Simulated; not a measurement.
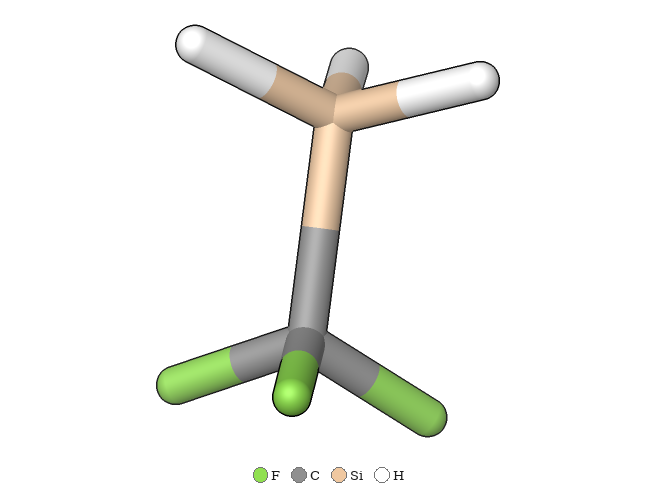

The picture shows the input geometry.

Input:

```yaml
crystal:
  periodic: [false, false, false]
  atoms:
    - {symbol: F, position_ang: [0.413171, -1.058939, 1.536712]}
    - {symbol: C, position_ang: [0.628450, -0.665663, 0.268536]}
    - {symbol: F, position_ang: [0.562567, -1.768632, -0.498709]}
    - {symbol: F, position_ang: [1.897157, -0.222708, 0.207232]}
    - {symbol: Si, position_ang: [-0.636071, 0.683899, -0.295756]}
    - {symbol: H, position_ang: [-0.479045, 1.842543, 0.611797]}
    - {symbol: H, position_ang: [-0.305187, 1.040307, -1.693698]}
    - {symbol: H, position_ang: [-1.988743, 0.092094, -0.191816]}
basis:
  gaussian: {orbitals: "6-31G*"}
hamiltonian: {xc: {name: r2SCAN}, dispersion: d4}
md: {timestep: 2 fs, n_steps: 30, ensemble: nve, temperature: 700, initial_velocities: maxwell_boltzmann, seed: 635}
```

It was started with:

```sh
dft run in.yaml --threads 4 --pin off --events-out ev --progress --plain --max-ram 10444MiB
```

Result (its end):

```
mean field -17108.06539713 eV, -628.7098070812 hartree, gradient 2.4e-5 eV, S^2 0.000000; 1 other end points of the search recorded, 0 dependent functions left out
the calculation of the forces begins
reference -17108.06540490 eV, -628.7098073668 hartree; 25, 25 occupied and 60, 60 virtual orbitals, 885 factors
md step    30: t =    60.00 fs  T =   246.8 K  F+E_penalty+E_count = -17108.09755413 eV  E_kin = 0.191373 eV  conserved = -17107.90618101 eV  (28 SCF iters, 3 dispersion substeps)
Total energy: -17108.09756190 eV, -628.7109891148 hartree
Atom 0 at     0.453794    -1.123164     1.559534 Å, force     0.484130     0.162167     0.718125 eV/Å
Atom 1 at     0.690273    -0.659764     0.333494 Å, force    -2.312208     1.403697    -1.261506 eV/Å
Atom 2 at     0.431648    -1.720874    -0.489031 Å, force     1.195082    -0.346946    -0.318916 eV/Å
Atom 3 at     1.947387    -0.178990     0.225152 Å, force     0.110643    -0.903612     0.119026 eV/Å
Atom 4 at    -0.627246     0.664326    -0.353698 Å, force    -0.577000     0.304151     0.934162 eV/Å
Atom 5 at    -0.851061     1.763933     0.722228 Å, force     0.386143    -0.548290    -0.869448 eV/Å
Atom 6 at    -0.143179     1.220778    -1.713902 Å, force    -0.348667    -0.443099     0.937618 eV/Å
Atom 7 at    -2.006152    -0.048323    -0.391984 Å, force     1.061877     0.371933    -0.259061 eV/Å
Dipole moment:    -0.108997     0.196322    -0.103880 e Å
```

Self-consistency was reached.

Time and hardware: the run behind this (8 atoms in its input) took 37 s (wall time) on 4 threads of Arm Neoverse V2. The host was shared, and the program was a development build.
